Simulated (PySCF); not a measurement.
**CH₁₀NOSi₃ (charge −1): excited-state calculation**

System: CH₁₀NOSi₃, charge −1.
Method: TDDFT CAM-B3LYP/def2-SVPD, vertical, IEF-PCM chloroform (non-equilibrium linear response), core orbitals frozen in the response (PySCF 2.14.0).

The geometry comes from this level: PBE0-D3(BJ)/def2-SVP. It belongs to a series of runs on one base structure; here: solvent chloroform.

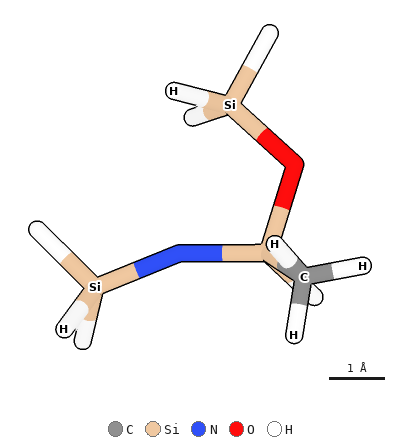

The input geometry (stick view, seen at a tilt). Bond lengths as drawn: C–H 1.10 Å, C–Si 1.89 Å, H–Si 1.50 to 1.53 Å, N–Si 1.64 to 1.65 Å and O–Si 1.66 to 1.71 Å.

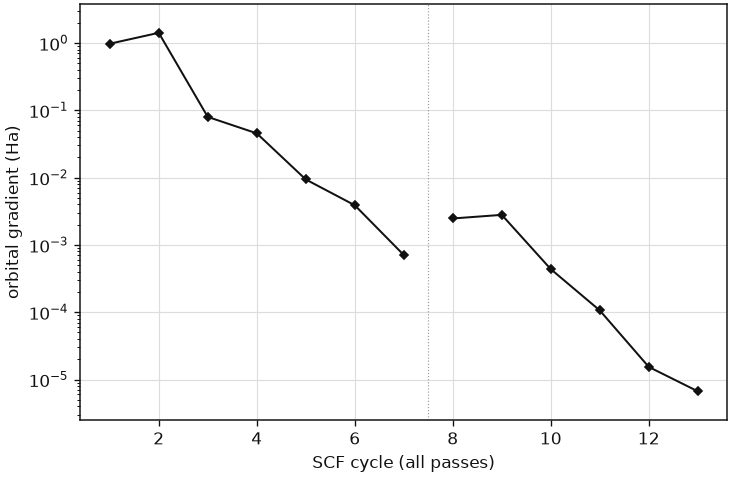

Convergence of the self-consistent field: orbital gradient against the SCF cycle. The dotted line marks the change from a coarse to the final integration grid. The first 7 cycles use a coarse grid, the final grid takes over at cycle 8, and the field converges after 13 cycles in all.

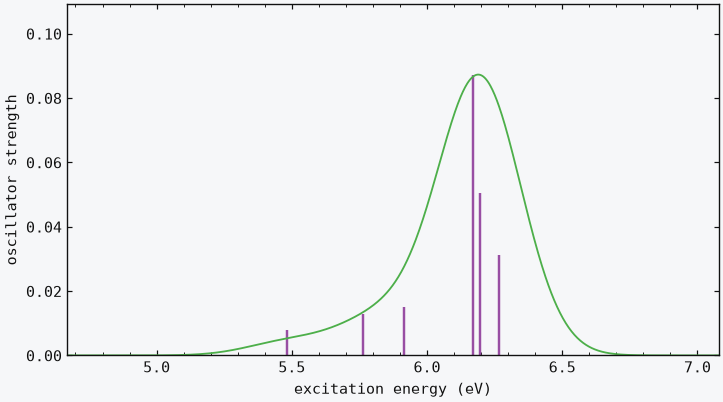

Computed excitations as sticks (degenerate states added up, dark ones marked on the axis), with a Gaussian envelope of 0.35 eV full width at half maximum, scaled to the tallest. Of the 6 states the lowest lies at 5.48 eV (f = 0.008); the strongest line is at 6.17 eV, or 201 nm (f = 0.087).

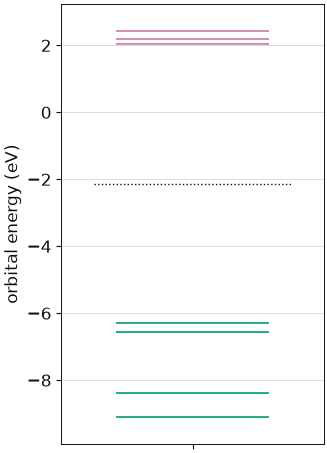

Orbital energies near the frontier; the dotted line parts filled from empty levels, and levels within 0.02 eV of each other stand side by side. Highest filled −6.29 eV, lowest empty 2.03 eV, 8.32 eV apart.

These pictures come from the run below.

## The input
```
{"job": {"kind": "uv", "xc": "CAM-B3LYP", "basis": "def2-SVPD", "solvent": "chloroform", "nstates": 6, "ntriplets": 0}, "charge": -1, "multiplicity": 1}
C      0.020523    -2.332428    -0.798129
Si     0.172638    -0.454423    -0.975097
N     -0.750015     0.482278     0.010622
Si    -2.112672     1.191167     0.621951
O      1.801024    -0.120317    -0.557666
Si     2.033405     1.002578     0.639444
H     -0.965287    -2.681071    -1.148146
H      0.799346    -2.853777    -1.379598
H      0.124590    -2.617748     0.261311
H      0.109881    -0.193890    -2.468426
H     -1.843704     2.122551     1.791735
H     -3.184323     0.259048     1.180692
H     -2.925210     2.069800    -0.324349
H      1.592704     2.397980     0.324803
H      1.547105     0.614266     2.001072
H      3.536566     1.097279     0.782849
```

The first line tells a small driver script what to run in PySCF; the rest is the geometry in Å.

## Log
```
coarse grid: 14312 points
cycle   1  E = -1041.9993960176  dE =  1.221e-01  |g| = 9.754e-01  |ddm| = 5.137e+00
cycle   2  E = -1041.7758471495  dE =  2.235e-01  |g| = 1.416e+00  |ddm| = 3.349e+00
cycle   3  E = -1042.2055541835  dE = -4.297e-01  |g| = 7.975e-02  |ddm| = 1.779e+00
cycle   4  E = -1042.2067797334  dE = -1.226e-03  |g| = 4.546e-02  |ddm| = 2.244e-01
cycle   5  E = -1042.2072931714  dE = -5.134e-04  |g| = 9.388e-03  |ddm| = 7.729e-02
cycle   6  E = -1042.2073095117  dE = -1.634e-05  |g| = 3.883e-03  |ddm| = 1.673e-02
cycle   7  E = -1042.2073128535  dE = -3.342e-06  |g| = 7.081e-04  |ddm| = 7.925e-03
final grid: 122912 points
cycle   8  E = -1042.3500562364  dE = -1.208e-05  |g| = 2.470e-03  |ddm| = 4.265e-02
cycle   9  E = -1042.3500559989  dE =  2.375e-07  |g| = 2.794e-03  |ddm| = 8.236e-03
cycle  10  E = -1042.3500577407  dE = -1.742e-06  |g| = 4.364e-04  |ddm| = 3.180e-03
cycle  11  E = -1042.3500577803  dE = -3.967e-08  |g| = 1.062e-04  |ddm| = 6.404e-04
cycle  12  E = -1042.3500577838  dE = -3.419e-09  |g| = 1.538e-05  |ddm| = 2.982e-04
cycle  13  E = -1042.3500577838  dE = -9.004e-11  |g| = 6.676e-06  |ddm| = 5.045e-05
converged SCF energy = -1042.3500577838

Static polarisability (au): isotropic 142.493, principal 129.161 142.491 155.828

Singlet excitations
state   eV       nm        f      main configurations
  1   5.4819    226.2   0.00783   H->L 0.66, H->L+4 0.17
  2   5.7632    215.1   0.01273   H-1->L 0.70, H-1->L+4 0.17
  3   5.9161    209.6   0.01501   H->L+1 0.70, H->L+2 0.19
  4   6.1710    200.9   0.08730   H-1->L+1 0.48, H->L+3 0.19
  5   6.1958    200.1   0.05039   H->L+3 0.36, H-1->L+1 0.26, H->L 0.10
  6   6.2664    197.9   0.03136   H->L+2 0.41, H->L+4 0.17, H->L+1 0.12
```

## Summary

- outcome: converged
- total energy: −1042.350058 hartree
- HOMO: −6.29 eV
- LUMO: 2.03 eV
- mean polarisability: 142.49 a.u.
- lowest excitation: 5.48 eV
- hardware: 1 CPU thread, shared host
- wall time: 49 s
- peak memory: 1.1 GiB
